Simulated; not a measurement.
# A low-energy model for TiO2 (1T sheet): bands, U and J, part 3 of 3

Wanted: the parameters of a Hubbard-Kanamori model for TiO2 (1T sheet).

Non-magnetic PBEsol, then constrained RPA, plane waves, PAW.

So far. Step 4 (Constrained RPA: Ti d, bands c1 to c5, 6×6×1 mesh …): On the Ti d shell, screening brings the on-site interaction from 15.9 eV down to U = 4.50 eV. Step 5 (Constrained RPA: Ti t2g + anion p, bands v6 to c3 …): On the Ti t2g shell, screening brings the on-site interaction from 18.2 eV down to U = 8.11 eV.

### 6. Constrained RPA: Ti d + anion p, bands v6 to c5, 6×6×1 mesh, medium accuracy

Level of this step: constrained RPA on PBEsol, plane waves, PAW.

The input, input.yaml:

```yaml
crystal:
  lattice:
    - [0.0, 2.09137625, 2.09137625]
    - [2.09137625, -2.09137625, 0.0]
    - [16.48760825, 16.48760825, -16.48760825]
  atoms:
    - { symbol: Ti, position: [0.0, 0.0, 0.3217853089] }
    - { symbol: O, position: [0.3333333333, 0.6666666667, 0.3554250051] }
    - { symbol: O, position: [0.6666666667, 0.3333333333, 0.2881456128] }
  periodic: [true, true, false]
kpoints:
  mp_grid: { grid: [9, 9, 1] }
hamiltonian:
  xc: pbesol
scf:
  occupations: { method: gaussian, width: 0.08 }
  n_extra_bands: 19
  max_iter: 150
  lower_state_search: "off"
output:
  crpa:
    kmesh: [6, 6, 1]
    target_bands: [v6, c5]
    projections: [{ species: Ti, l: d, shell: 3 }, { species: O, l: p, shell: 2 }]
  local_orbitals:
    kmesh: [12, 12, 1]
    orbitals: [{ species: Ti, l: d, shell: 3 }, { species: O, l: p, shell: 2 }]
    window: { bands: [v6, c5] }
    seedname: lo
```

Started as:

```sh
$ dft run input.yaml --threads 8 --pin off --max-ram 14745MiB --backend cpu --events-out ev --progress --plain --runs-dir out
```

Numbers of over 12 decimals in the logs are rounded to 6 here.

Log:

```text
[...]
Crystal: 3 atoms, lattice volume = 216.343 Å³
Basis set: ecut = 420 eV, 4151 PW (Γ)
Bands: 31, of which v1, the nominal top of the filled ones, is band 12 counted from 1 (11 counted from 0)
Symmetry: 12 space group operations
[...]
k-points: 12 of 81
[...]
SCF iter   1: F=—  HF=-3599.433055 eV  |F-HF|=—  |Δ(HF+E_count)|=         —  Δρ=7.28e-3  dr2=9.94e-2  ethr=1.77e-3  ⟨swp⟩=9.8  Hψ=2548  notcnv=0  defer=82
[...]
SCF iter   8: F=-3599.413444 eV  HF=-3599.413444 eV  |F-HF|=9.60e-10  |Δ(HF+E_count)|=   1.18e-7  Δρ=1.48e-6  dr2=2.92e-9  ethr=4.17e-10  ⟨swp⟩=20.8  Hψ=3612  notcnv=0
SCF 1 converged in 8 iterations: F = -3599.413444 eV  dr2 = 2.92e-9
[...]
cRPA screening: q 1/36
cRPA screening: q 2/36
cRPA screening: q 6/36 (q-point 3)
cRPA screening: q 10/36 (q-point 4)
cRPA screening: q 12/36 (q-point 8)
cRPA screening: q 14/36 (q-point 9)
cRPA screening: q 18/36 (q-point 10)
cRPA screening: q 22/36 (q-point 11)
cRPA screening: q 26/36 (q-point 12)
cRPA screening: q 28/36 (q-point 15)
cRPA screening: q 30/36 (q-point 16)
cRPA screening: q 34/36 (q-point 17)
cRPA screening: q 36/36 (q-point 22)
SCF converged after 8 iterations
Free energy (F): -3599.413444 eV
[...]
Internal energy: -3599.413444 eV  (E = F + TS)
E sigma→0 (E₀):  -3599.413444 eV
Fermi energy:    -6.980776 eV
[...]
--- Band table (eV; the first three rows and the last of 12) ---
  k-point 0: bands = [... 8 lower, -12.0775, -9.0475, -8.5116, -8.5116, -5.5690, -5.5690, -3.7659, -1.1845 (-1.1845°), ... 15 higher]
  k-point 1: bands = [... 8 lower, -11.9453, -9.1593, -8.7835, -8.7589, -5.4062, -5.2732, -3.8154, -1.6096 (-1.6096°), ... 15 higher]
  k-point 2: bands = [... 8 lower, -11.5183, -10.2719, -9.2636, -8.4145, -5.2051, -4.7632, -3.9861, -2.1302, ... 15 higher]
  k-point 11: bands = [... 8 lower, -11.1872, -9.8375, -9.8375, -9.4377, -5.3324, -4.2192, -4.2192, -1.7609, ... 15 higher]
  ° read free of the cell's end (the report's vacuum.weakly_bound_levels)
[...]
χ-basis size per q: N_G = 763..798
[...]
screened: U = 13.0763 eV, U' = 11.9302 eV, J = 0.5601 eV
      screened, to within: U = 3.8e-2 eV, U' = 3.8e-2 eV, J = 8.1e-4 eV
      bare: V = 19.1445 eV, V' = 17.7473 eV, J = 0.6829 eV
    Site 1, 2P, 3 of 3 p orbitals (Wannier functions 6, 7, 8; wannier90's mr 1, 2, 3):
      screened: U = 11.9766 eV, U' = 10.3879 eV, J = 0.8047 eV
      screened, to within: U = 4.6e-2 eV, U' = 4.6e-2 eV, J = 1.2e-3 eV
      bare: V = 20.2200 eV, V' = 18.2391 eV, J = 1.0006 eV
    Site 2, 2P, 3 of 3 p orbitals (Wannier functions 9, 10, 11; wannier90's mr 1, 2, 3):
      screened: U = 11.9766 eV, U' = 10.3879 eV, J = 0.8047 eV
      screened, to within: U = 4.6e-2 eV, U' = 4.6e-2 eV, J = 1.2e-3 eV
      bare: V = 20.2200 eV, V' = 18.2391 eV, J = 1.0006 eV
[...]
```

The job ended after 1.8 min (8 threads of Arm Neoverse V2, shared host; peak memory 2.4 GiB; 14 min of CPU time).

Numbers from this step:

```yaml
u: 13.08 eV
u_prime_inter_orbital: 11.93 eV
j: 0.5601 eV
bare_v: 19.14 eV
bare_j: 0.6829 eV
stated_bound_on_u: 0.03778 eV
u_over_bare_v: 0.6830
electrons_in_the_window: 12
head_of_the_constrained_inverse_dielectric_matrix: 0.9251
least_eigenvalue_of_the_projection_s_overlap: 0.7787
target_functions: 11
bands_in_the_sums: 34
r_m_s_miss_of_the_model_bands: 2.52e-4 eV
width_of_the_target_bands: 11.81 eV
weight_of_the_projected_orbitals_in_the_window: 0.9571
```

On the Ti d shell, screening brings the on-site interaction from 19.1 eV down to U = 13.08 eV.

Kanamori averages over each shell's functions. Crpa shells, by row:

```csv
site,element,shell,orbitals,U (eV),U' (eV),J (eV),bare V (eV),bare V' (eV),bare J (eV),bound on U (eV)
1,Ti,3D,5,13.08,11.93,0.5601,19.14,17.75,0.6829,0.03778
2,O,2P,3,11.98,10.39,0.8047,20.22,18.24,1.001,0.04575
3,O,2P,3,11.98,10.39,0.8047,20.22,18.24,1.001,0.04575
```

Density-density elements U_iijj, eV. U matrix, by row:

```csv
orbital,Ti1 dz2,Ti1 dxz,Ti1 dyz,Ti1 dx2-y2,Ti1 dxy,O2 pz,O2 px,O2 py,O3 pz,O3 px,O3 py
Ti1 dz2,13.61,12.22,12.22,12.18,11.78,5.122,5.445,5.111,5.794,5.38,5.38
Ti1 dxz,12.22,12.72,11.56,11.93,11.56,5.295,5.622,5.249,5.622,5.295,5.249
Ti1 dyz,12.22,11.56,12.72,11.93,11.56,5.025,5.308,5.025,5.622,5.249,5.295
Ti1 dx2-y2,12.18,11.93,11.93,13.61,12.37,5.287,5.678,5.298,5.328,5.029,5.029
Ti1 dxy,11.78,11.56,11.56,12.37,12.72,5.249,5.622,5.295,5.308,5.025,5.025
O2 pz,5.122,5.295,5.025,5.287,5.249,11.98,10.39,10.39,4.344,4.362,4.282
O2 px,5.445,5.622,5.308,5.678,5.622,10.39,11.98,10.39,4.362,4.344,4.282
O2 py,5.111,5.249,5.025,5.298,5.295,10.39,10.39,11.98,4.282,4.282,4.226
O3 pz,5.794,5.622,5.622,5.328,5.308,4.344,4.362,4.282,11.98,10.39,10.39
O3 px,5.38,5.295,5.249,5.029,5.025,4.362,4.344,4.282,10.39,11.98,10.39
O3 py,5.38,5.249,5.295,5.029,5.025,4.282,4.282,4.226,10.39,10.39,11.98
```

Exchange elements U_ijji, eV. J matrix, by row:

```csv
orbital,Ti1 dz2,Ti1 dxz,Ti1 dyz,Ti1 dx2-y2,Ti1 dxy,O2 pz,O2 px,O2 py,O3 pz,O3 px,O3 py
Ti1 dz2,-,0.453,0.453,0.717,0.675,0.022,0.038,0.018,0.115,0.061,0.061
Ti1 dxz,0.453,-,0.575,0.601,0.575,0.063,0.067,0.011,0.067,0.063,0.011
Ti1 dyz,0.453,0.575,-,0.601,0.575,0.007,0.014,0.007,0.067,0.011,0.063
Ti1 dx2-y2,0.717,0.601,0.601,-,0.378,0.045,0.089,0.05,0.012,0.006,0.006
Ti1 dxy,0.675,0.575,0.575,0.378,-,0.011,0.067,0.063,0.014,0.007,0.007
O2 pz,0.022,0.063,0.007,0.045,0.011,-,0.805,0.805,0.011,0.012,0.006
O2 px,0.038,0.067,0.014,0.089,0.067,0.805,-,0.805,0.012,0.011,0.006
O2 py,0.018,0.011,0.007,0.05,0.063,0.805,0.805,-,0.006,0.006,0.003
O3 pz,0.115,0.067,0.067,0.012,0.014,0.011,0.012,0.006,-,0.805,0.805
O3 px,0.061,0.063,0.011,0.006,0.007,0.012,0.011,0.006,0.805,-,0.805
O3 py,0.061,0.011,0.063,0.006,0.007,0.006,0.006,0.003,0.805,0.805,-
```

Projected local orbitals of the target window. Electronic bands along the path, in eV, zero at the Fermi level; v1 is the highest filled band, c1 the lowest empty one:

```csv
point,v4,v3,v2,v1,c1,c2,c3,c4
Γ,-5.10,-2.07,-1.53,-1.53,1.41,1.41,3.21,5.80
M,-3.98,-3.14,-2.57,-2.05,1.66,2.52,2.61,5.29
K,-4.21,-2.86,-2.86,-2.46,1.65,2.76,2.76,5.22
Γ,-5.10,-2.07,-1.53,-1.53,1.41,1.41,3.21,5.80
```

The same for Kohn-Sham, solved directly:

```csv
point,v4,v3,v2,v1,c1,c2,c3,c4
Γ,-5.10,-2.07,-1.53,-1.53,1.41,1.41,3.21,5.80
M,-3.98,-3.14,-2.57,-2.05,1.66,2.52,2.61,5.29
K,-4.21,-2.86,-2.86,-2.46,1.65,2.76,2.76,5.22
Γ,-5.10,-2.07,-1.53,-1.53,1.41,1.41,3.21,5.80
```

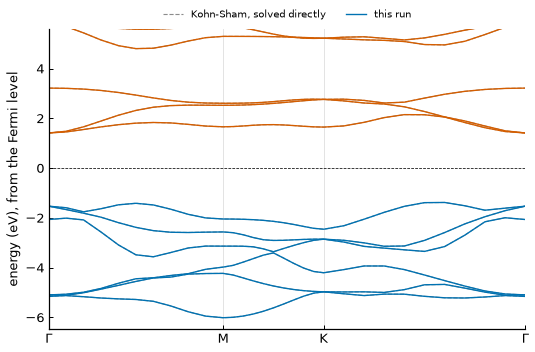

Electronic bands along the path; lines of filled and empty bands in two colours; dashed: Kohn-Sham, solved directly.

### 7. The windows together

Times are wall times on 8 threads of Arm Neoverse V2, shared host, good to a factor of about two.

```csv
target,bands,functions,width (eV),bare V (eV),U (eV),U′ (eV),J (eV),U/V,time
Ti t2g,c1–c3,3,1.80,15.71,4.45,3.60,0.41,0.28,24 s
Ti d,c1–c5,5,4.38,15.89,4.50,3.68,0.39,0.28,38 s
Ti t2g + anion p,v6–c3,9,9.23,18.18,8.11,6.99,0.56,0.45,81 s
Ti d + anion p,v6–c5,11,11.81,19.14,13.08,11.93,0.56,0.68,1.8 min
```

### 8. Summary of results

- Ti t2g: U 4.45 eV, U′ 3.60 eV, J 0.41 eV, bare V 15.7 eV
- Ti d: U 4.50 eV, U′ 3.68 eV, J 0.39 eV, bare V 15.9 eV
- Ti t2g + anion p: U 8.11 eV, U′ 6.99 eV, J 0.56 eV, bare V 18.2 eV
- Ti d + anion p: U 13.08 eV, U′ 11.93 eV, J 0.56 eV, bare V 19.1 eV
- method: constrained RPA on non-magnetic PBEsol, 6×6×1 mesh, static; search for lower states off

What this shows: For Ti t2g, screening cuts the on-site interaction from 15.71 eV to 4.45 eV (28 %), while J goes only from 0.55 eV to 0.41 eV: the monopole is screened far more than the multipoles. U − 2J differs from U′ by +0.02 eV, so the Kanamori relation holds well. U is 2.5 times the width of the target bands. With the window Ti d U becomes 4.50 eV and the bare V 15.89 eV, so U/V goes from 0.28 to 0.28; the change follows the shape of the functions more than the screening. With the window Ti t2g + anion p U becomes 8.11 eV and the bare V 18.18 eV, so U/V goes from 0.28 to 0.45. The window Ti t2g is empty, so it holds no transition to leave out and its U is the fully screened RPA value. The window Ti d is empty, so it holds no transition to leave out and its U is the fully screened RPA value. The parent state is non-magnetic and the interaction static (zero frequency); U depends on the window and the orbitals, so it belongs to this model alone. A window that holds the anion p bands defines a model with explicit ligands; its U belongs to that model and is not the U of DFT+U.

[Paths, hosts, dates, memory and timing lines, banners, echoed tables and standing remarks are left out of the program output.]

[Logs are printed without paths, hosts, clocks, repeated set-up lines and the standing remarks that a program may print on its own settings, such as how far it seeks lower states.]

[Runs of the session that timed out or met a known fault of the program may be left out.]

[Hosts, paths, dates, database ids (printed as entryN), source tags and the programs' standing remarks are cut or masked in the printed files.]
